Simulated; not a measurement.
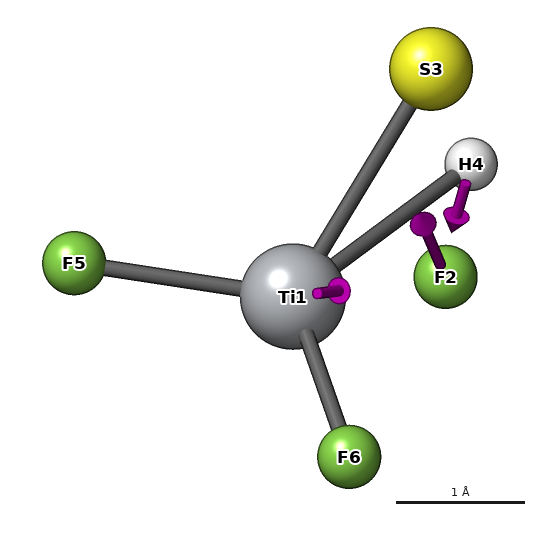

Arrows show the forces on the atoms, 0.3 Å of arrow for 1 eV/Å; forces under a tenth of the largest aren't drawn. The species is neutral and a spin singlet. Level of theory: PBE0-D4/def2-SVP.

Question: On which atom is the force largest, and how large is it?

Answer: On F2: 3.17 eV/Å.

List the force components in the frame of the picture (x right, y up, z towards the viewer), in eV/Å.

```csv
atom,Fx,Fy,Fz
Ti1,0.88,0.11,−1.53
F2,−0.56,1.32,2.83
S3,0.05,−0.11,−0.25
H4,−0.38,−1.32,−1.05
F5,0.01,0.00,0.00
F6,0.00,0.00,0.00
```

The PBE0-D4/def2-SVP run behind this (6 atoms in its input) needed 37 s on 4 threads of Arm Neoverse V2. The host was shared with other jobs. The program was a development build.
